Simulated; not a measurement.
## SiH5O: nudged elastic band

The run: nudged elastic band of SiH5O, multiplicity 2. Method and program: UKS revPBE-D4/def2-SVP.

It belongs to a series of runs on one base structure; here: band between the two ends. Figures and captions count atoms from 1; the log counts them from 0 in places.

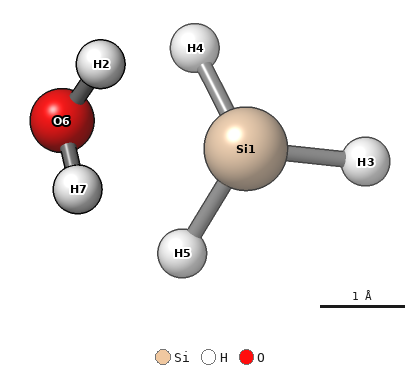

Fig. 1: The input geometry (ball-and-stick view, seen at a tilt; atoms are numbered from 1 in the order of the input). Bond lengths as drawn: H–O 0.98 Å and H–Si 1.51 to 1.52 Å.

Input
```yaml
crystal:
  periodic: [false, false, false]
  atoms:
    - { symbol: Si, position_ang: [0.246003, -0.086867, -0.081469] }
    - { symbol: H, position_ang: [0.172441, 0.471005, 2.87838] }
    - { symbol: H, position_ang: [1.147917, -0.169178, -1.296726] }
    - { symbol: H, position_ang: [-0.456205, 1.244383, -0.081667] }
    - { symbol: H, position_ang: [-0.746047, -1.219178, -0.140153] }
    - { symbol: O, position_ang: [-0.594002, -0.064542, 2.592538] }
    - { symbol: H, position_ang: [-0.283107, -0.976722, 2.757596] }
magnetization:
  spin_polarized: true
  initial_magnetization: 1
basis:
  gaussian: { orbitals: def2-SVP }
hamiltonian:
  xc: revpbe
  dispersion: d4
neb:
  order_check: false
  images: 7
  f_tol: 0.05
  max_iterations: 60
  final_atoms:
    - { symbol: Si, position_ang: [-0.22471588, 0.2269531, -0.06143584] }
    - { symbol: H, position_ang: [0.55953399, 0.19725806, 2.84642979] }
    - { symbol: H, position_ang: [1.2698564, 0.06007739, -0.12748133] }
    - { symbol: H, position_ang: [-0.67547572, 1.0922624, -1.22120258] }
    - { symbol: H, position_ang: [-0.92089591, -1.10530696, -0.15104082] }
    - { symbol: O, position_ang: [0.21163907, -0.66679566, 2.54918343] }
    - { symbol: H, position_ang: [-0.73294195, -0.60554733, 2.79404635] }
  initial_path:
    images:
      - { positions_ang: [[0.246003, -0.086867, -0.081469], [0.172441, 0.471005, 2.87838], [1.147917, -0.169178, -1.296726], [-0.456205, 1.244383, -0.081667], [-0.746047, -1.219178, -0.140153], [-0.594002, -0.064542, 2.592538], [-0.283107, -0.976722, 2.757596]] }
      - { positions_ang: [[0.17741417, -0.05871994, -0.06067939], [0.13877626, 0.3454808, 2.58615134], [1.19213328, -0.14163032, -1.10763512], [-0.50306309, 1.25323568, -0.1661495], [-0.76483978, -1.18820467, -0.22804787], [-0.42338991, -0.06706031, 2.69884388], [-0.33003093, -0.94420024, 2.90601567]] }
      - { positions_ang: [[0.10882534, -0.03057287, -0.03988978], [0.10511151, 0.2199566, 2.29392267], [1.23634957, -0.11408265, -0.91854424], [-0.54992118, 1.26208836, -0.250632], [-0.78363256, -1.15723134, -0.31594275], [-0.25277783, -0.06957862, 2.80514975], [-0.37695485, -0.91167848, 3.05443534]] }
      - { positions_ang: [[0.04023651, -0.00242581, -0.01910017], [0.07144677, 0.09443241, 2.00169401], [1.28056585, -0.08653497, -0.72945336], [-0.59677927, 1.27094103, -0.33511451], [-0.80242533, -1.12625801, -0.40383762], [-0.08216574, -0.07209693, 2.91145563], [-0.42387878, -0.87915672, 3.20285501]] }
      - { positions_ang: [[-0.02835232, 0.02572125, 0.00168945], [0.03778202, -0.03109179, 1.70946535], [1.32478214, -0.0589873, -0.54036247], [-0.64363736, 1.27979371, -0.41959701], [-0.82121811, -1.09528468, -0.4917325], [0.08844634, -0.07461524, 3.0177615], [-0.4708027, -0.84663496, 3.35127469]] }
      - { positions_ang: [[-0.07744321, 0.07602921, -0.01409188], [0.16822001, 0.02599567, 1.99370646], [1.3110507, -0.02922113, -0.43714219], [-0.65159695, 1.23291089, -0.6199984], [-0.84613756, -1.09779025, -0.40655958], [0.11924452, -0.22266034, 2.90061699], [-0.53633752, -0.78636305, 3.2119676]] }
      - { positions_ang: [[-0.1265341, 0.12633718, -0.0298732], [0.29865801, 0.08308313, 2.27794757], [1.29731927, 0.00054505, -0.3339219], [-0.65955654, 1.18602806, -0.82039979], [-0.87105701, -1.10029582, -0.32138666], [0.1500427, -0.37070545, 2.78347247], [-0.60187233, -0.72609114, 3.07266052]] }
      - { positions_ang: [[-0.17562499, 0.17664514, -0.04565452], [0.429096, 0.1401706, 2.56218868], [1.28358784, 0.03031122, -0.23070161], [-0.66751613, 1.13914523, -1.02080118], [-0.89597646, -1.10280139, -0.23621374], [0.18084088, -0.51875055, 2.66632795], [-0.66740714, -0.66581923, 2.93335343]] }
      - { positions_ang: [[-0.22471588, 0.2269531, -0.06143584], [0.55953399, 0.19725806, 2.84642979], [1.2698564, 0.06007739, -0.12748133], [-0.67547572, 1.0922624, -1.22120258], [-0.92089591, -1.10530696, -0.15104082], [0.21163907, -0.66679566, 2.54918343], [-0.73294195, -0.60554733, 2.79404635]] }
```

Machine: 1 thread of Arm Neoverse V2, 24 GiB of memory available, shared host.

Launch command:
```bash
dft run input.yaml --threads 1 --pin off --max-ram 2048MiB --backend cpu --events-out ev --progress --plain --runs-dir out
```

Log
```
Engine: dft, aarch64-unknown-linux-gnu
Functional definition: revPBE
  parameter kappa = 1.245
  parameter beta = 0.06672455060314922
  exchange = pbe_x(kappa = kappa, mu = beta*pi^2/3)
  correlation = pbe_c(beta = beta)
629 factors; their error is unknown
mean field evaluation 1: about -9993.3534 eV, gradient 3.5e1 eV
mean field evaluation 2: about -9966.7718 eV, gradient 8.1e1 eV
mean field evaluation 4: about -9997.8806 eV, gradient 2.1e0 eV
mean field evaluation 8: about -9997.9122 eV, gradient 3.6e-2 eV
mean field evaluation 16: about -9997.8723 eV, gradient 5.1e-5 eV
mean field -9997.87231616 eV, -367.4150308175 hartree, gradient 5.1e-5 eV, S^2 0.752476; 0 other end points of the search recorded, 0 dependent functions left out
the calculation of the forces begins
reference -9997.87235487 eV, -367.4150322400 hartree; 14, 13 occupied and 43, 44 virtual orbitals, 629 factors
629 factors; their error is unknown
mean field evaluation 32: about -9997.8721 eV, gradient 5.3e-5 eV
mean field -9997.87205774 eV, -367.4150213208 hartree, gradient 5.3e-5 eV, S^2 0.752480; 0 other end points of the search recorded, 0 dependent functions left out
[... from here on the field's lines of each further geometry are left out, up to the last ...]
NEB iter   1: max|band force component| = 3.134e1 eV/Å  barrier→ = 5.0472 eV  barrier← = 5.0475 eV  Δτ_max = 0.2000 Å  (270 SCF iters)
NEB iter   2: max|band force component| = 3.809e0 eV/Å  barrier→ = 0.8096 eV  barrier← = 0.8099 eV  Δτ_max = 0.2000 Å  (209 SCF iters)
NEB iter   3: max|band force component| = 2.326e0 eV/Å  barrier→ = 0.5253 eV  barrier← = 0.5257 eV  Δτ_max = 0.2000 Å  (208 SCF iters)
NEB iter   4: max|band force component| = 2.419e0 eV/Å  barrier→ = 0.4432 eV  barrier← = 0.4436 eV  Δτ_max = 0.1016 Å  (210 SCF iters)
NEB iter   5: max|band force component| = 1.527e0 eV/Å  barrier→ = 0.3319 eV  barrier← = 0.3322 eV  Δτ_max = 0.1002 Å  (192 SCF iters)
NEB iter   6: max|band force component| = 6.303e-1 eV/Å  barrier→ = 0.2304 eV  barrier← = 0.2308 eV  Δτ_max = 0.1967 Å  (194 SCF iters)
NEB iter   7: max|band force component| = 6.216e-1 eV/Å  barrier→ = 0.2016 eV  barrier← = 0.2019 eV  Δτ_max = 0.2000 Å  (204 SCF iters)
NEB iter   8: max|band force component| = 2.129e0 eV/Å  barrier→ = 0.5675 eV  barrier← = 0.5678 eV  Δτ_max = 0.1005 Å  (203 SCF iters)
NEB iter   9: max|band force component| = 7.589e-1 eV/Å  barrier→ = 0.1835 eV  barrier← = 0.1839 eV  Δτ_max = 0.1264 Å  (193 SCF iters)
NEB iter  10: max|band force component| = 4.564e-1 eV/Å  barrier→ = 0.1767 eV  barrier← = 0.1770 eV  CI = image 4  Δτ_max = 0.0654 Å  (195 SCF iters)
NEB iter  11: max|band force component| = 1.645e-1 eV/Å  barrier→ = 0.1738 eV  barrier← = 0.1741 eV  CI = image 4  Δτ_max = 0.1126 Å  (199 SCF iters)
NEB iter  12: max|band force component| = 2.308e-1 eV/Å  barrier→ = 0.1709 eV  barrier← = 0.1713 eV  CI = image 4  Δτ_max = 0.0563 Å  (193 SCF iters)
NEB iter  13: max|band force component| = 1.198e-1 eV/Å  barrier→ = 0.1696 eV  barrier← = 0.1699 eV  CI = image 4  Δτ_max = 0.1101 Å  (192 SCF iters)
NEB iter  14: max|band force component| = 7.064e-2 eV/Å  barrier→ = 0.1684 eV  barrier← = 0.1687 eV  CI = image 4  Δτ_max = 0.0293 Å  (195 SCF iters)
the calculation of the forces begins
reference -9997.87062754 eV, -367.4149687620 hartree; 14, 13 occupied and 43, 44 virtual orbitals, 629 factors
629 factors; their error is unknown
mean field -9997.73860849 eV, -367.4101171514 hartree, gradient 2.2e-5 eV, S^2 0.752720; 1 other end points of the search recorded, 0 dependent functions left out
the calculation of the forces begins
reference -9997.73864483 eV, -367.4101184869 hartree; 14, 13 occupied and 43, 44 virtual orbitals, 629 factors
NEB iter  15: max|band force component| = 3.855e-2 eV/Å  barrier→ = 0.1682 eV  barrier← = 0.1686 eV  CI = image 4  Δτ_max = 0.0000 Å  (381 SCF iters)
```

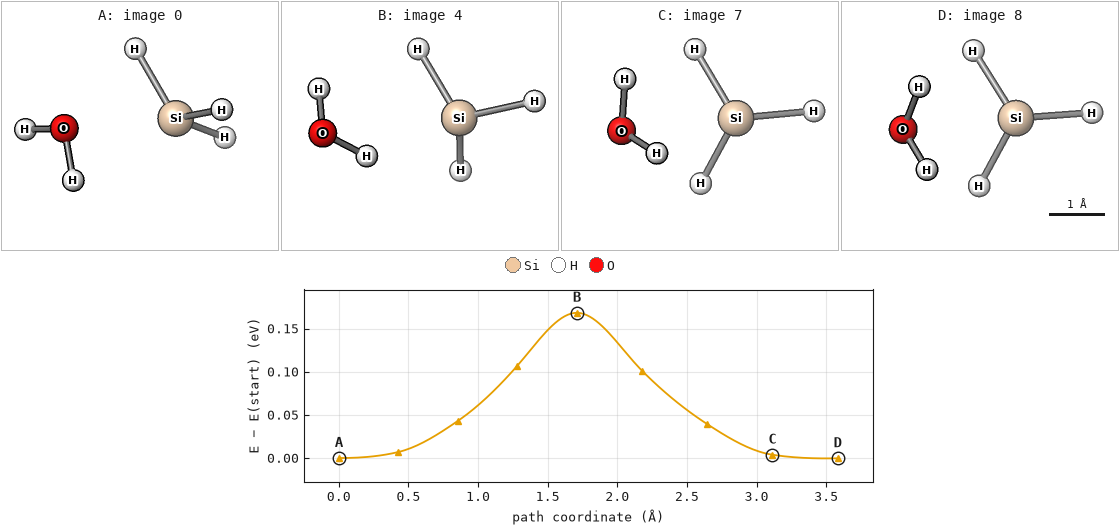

Fig. 2: Images of the last band (counted from 0; ball-and-stick, seen at a tilt) above the energy along the path; the line is a cubic interpolation that uses the forces. The highest image is number 4, 0.168 eV above the start and 0.169 eV above the end (the climbing image); start and end have the same energy. The path is 3.58 Å long. The band converged in 15 iterations.

```
Total energy: -9997.94842899 eV, -367.4178279126 hartree
Atom 0 at     0.032993     0.115935    -0.164326 Å, force     0.002121     0.006150     0.016855 eV/Å
Atom 1 at     0.294526     0.271683     2.508431 Å, force    -0.003216    -0.005904     0.011228 eV/Å
Atom 2 at     1.326146    -0.128111    -0.892147 Å, force    -0.009591    -0.000064    -0.002886 eV/Å
Atom 3 at    -0.729695     1.286763    -0.720838 Å, force     0.004632    -0.011090    -0.003124 eV/Å
Atom 4 at    -0.818186    -1.125043    -0.122193 Å, force     0.002247     0.004404    -0.009134 eV/Å
Atom 5 at    -0.048352    -0.273731     3.246044 Å, force     0.006726     0.011114    -0.013221 eV/Å
Atom 6 at    -0.570432    -0.948595     2.773528 Å, force    -0.002918    -0.004609     0.000283 eV/Å
Dipole moment:    -0.057781    -0.041129    -0.414422 e Å
this run last wrote the band of iteration 15 to [file]
```

The last band as extended XYZ (Å, eV, eV/Å)
```
7
Properties=species:S:1:pos:R:3:forces:R:3 image=0 energy=-9998.11662
Si    0.2460   -0.0869   -0.0815   -0.0066   0.0021  -0.0041
H     0.1724    0.4710    2.8784   -0.0138  -0.0090  -0.0053
H     1.1479   -0.1692   -1.2967    0.0008  -0.0012   0.0025
H    -0.4562    1.2444   -0.0817    0.0030  -0.0049   0.0031
H    -0.7460   -1.2192   -0.1402    0.0022   0.0050   0.0033
O    -0.5940   -0.0645    2.5925    0.0180  -0.0110   0.0027
H    -0.2831   -0.9767    2.7576   -0.0036   0.0191  -0.0023
7
Properties=species:S:1:pos:R:3:forces:R:3 image=1 energy=-9998.10964
Si    0.2069   -0.0229   -0.0766    0.0064  -0.0078   0.0039
H     0.3875    0.2975    2.8294   -0.0116   0.0080   0.0137
H     1.1832   -0.1222   -1.2291   -0.0076   0.0009  -0.0235
H    -0.6089    1.2338   -0.2142    0.0086  -0.0007   0.0276
H    -0.6908   -1.2335   -0.0967    0.0048  -0.0073   0.0046
O    -0.5343    0.0093    2.6763    0.0020   0.0038  -0.0195
H    -0.4566   -0.9630    2.7395   -0.0026   0.0031  -0.0067
7
Properties=species:S:1:pos:R:3:forces:R:3 image=2 energy=-9998.07360
Si    0.1208    0.0461   -0.0924    0.0180  -0.0180   0.0022
H     0.4739    0.1976    2.7044    0.0037  -0.0092   0.0380
H     1.2628   -0.1287   -1.0668   -0.0230   0.0015  -0.0355
H    -0.6775    1.2756   -0.4353    0.0095  -0.0061   0.0588
H    -0.7672   -1.1707   -0.1283    0.0141  -0.0071   0.0027
O    -0.4664   -0.0231    2.8604   -0.0363   0.0198  -0.0629
H    -0.4595   -0.9979    2.7865    0.0141   0.0192  -0.0032
7
Properties=species:S:1:pos:R:3:forces:R:3 image=3 energy=-9998.00961
Si    0.0503    0.1008   -0.1305    0.0056  -0.0021   0.0271
H     0.4632    0.1665    2.5612    0.0658  -0.0803   0.0202
H     1.2966   -0.1561   -0.9380   -0.0095   0.0000  -0.0276
H    -0.6961    1.3055   -0.6334   -0.0021   0.0012   0.0391
H    -0.8385   -1.1140   -0.1254   -0.0004  -0.0078  -0.0028
O    -0.3067   -0.0984    3.1035   -0.1336   0.1356  -0.0392
H    -0.4818   -1.0055    2.7911    0.0742  -0.0466  -0.0171
7
Properties=species:S:1:pos:R:3:forces:R:3 image=4 energy=-9997.94839
Si    0.0330    0.1159   -0.1643    0.0021   0.0062   0.0169
H     0.2945    0.2717    2.5084   -0.0032  -0.0059   0.0112
H     1.3261   -0.1281   -0.8921   -0.0096  -0.0001  -0.0029
H    -0.7297    1.2868   -0.7208    0.0046  -0.0111  -0.0031
H    -0.8182   -1.1250   -0.1222    0.0022   0.0044  -0.0091
O    -0.0484   -0.2737    3.2460    0.0067   0.0111  -0.0132
H    -0.5704   -0.9486    2.7735   -0.0029  -0.0046   0.0003
7
Properties=species:S:1:pos:R:3:forces:R:3 image=5 energy=-9998.01552
Si    0.0174    0.1206   -0.1244   -0.0135   0.0038   0.0140
H     0.1338    0.4110    2.6035   -0.0645   0.0440   0.0362
H     1.3535   -0.1088   -0.7782   -0.0057  -0.0007   0.0454
H    -0.7373    1.2435   -0.7923    0.0112  -0.0219  -0.0227
H    -0.8018   -1.1431   -0.1329   -0.0016   0.0093  -0.0037
O     0.1870   -0.4584    3.0485    0.1141  -0.0774  -0.0785
H    -0.6656   -0.8659    2.8043   -0.0400   0.0430   0.0093
7
Properties=species:S:1:pos:R:3:forces:R:3 image=6 energy=-9998.07736
Si   -0.0671    0.1703   -0.0803   -0.0215   0.0096   0.0089
H     0.1807    0.4208    2.7458   -0.0001   0.0008   0.0327
H     1.3408   -0.1244   -0.5246   -0.0010   0.0036   0.0596
H    -0.6902    1.2160   -0.9756    0.0030  -0.0118  -0.0444
H    -0.8927   -1.0891   -0.1243   -0.0151   0.0072   0.0047
O     0.2742   -0.5513    2.8006    0.0196  -0.0209  -0.0579
H    -0.6588   -0.8434    2.7869    0.0152   0.0114  -0.0035
7
Properties=species:S:1:pos:R:3:forces:R:3 image=7 energy=-9998.11281
Si   -0.1621    0.2310   -0.0635   -0.0102  -0.0035   0.0229
H     0.3193    0.3576    2.8580    0.0054  -0.0175   0.0038
H     1.2949   -0.0809   -0.2677    0.0065   0.0034   0.0179
H    -0.6463    1.1319   -1.1788   -0.0024   0.0056  -0.0293
H    -0.9797   -1.0348   -0.0772   -0.0075  -0.0027   0.0009
O     0.3003   -0.5882    2.6104    0.0274   0.0156  -0.0136
H    -0.6394   -0.8178    2.7472   -0.0192  -0.0009  -0.0026
7
Properties=species:S:1:pos:R:3:forces:R:3 image=8 energy=-9998.11696
Si   -0.2247    0.2270   -0.0614   -0.0030  -0.0023   0.0021
H     0.5595    0.1973    2.8464   -0.0049  -0.0154  -0.0051
H     1.2699    0.0601   -0.1275   -0.0025   0.0002  -0.0002
H    -0.6755    1.0923   -1.2212    0.0017  -0.0001  -0.0009
H    -0.9209   -1.1053   -0.1510    0.0024   0.0021  -0.0011
O     0.2116   -0.6668    2.5492   -0.0097   0.0163   0.0105
H    -0.7329   -0.6055    2.7940    0.0160  -0.0007  -0.0053
```

Key numbers

| quantity | value |
| --- | --- |
| outcome | converged |
| highest image above the start | 0.168 eV |
| highest image above the end | 0.169 eV |
| wall time | 3 min |
| peak memory | 0.12 GiB |

Notes

Whether the highest image is a saddle point, and of what order, was not checked.
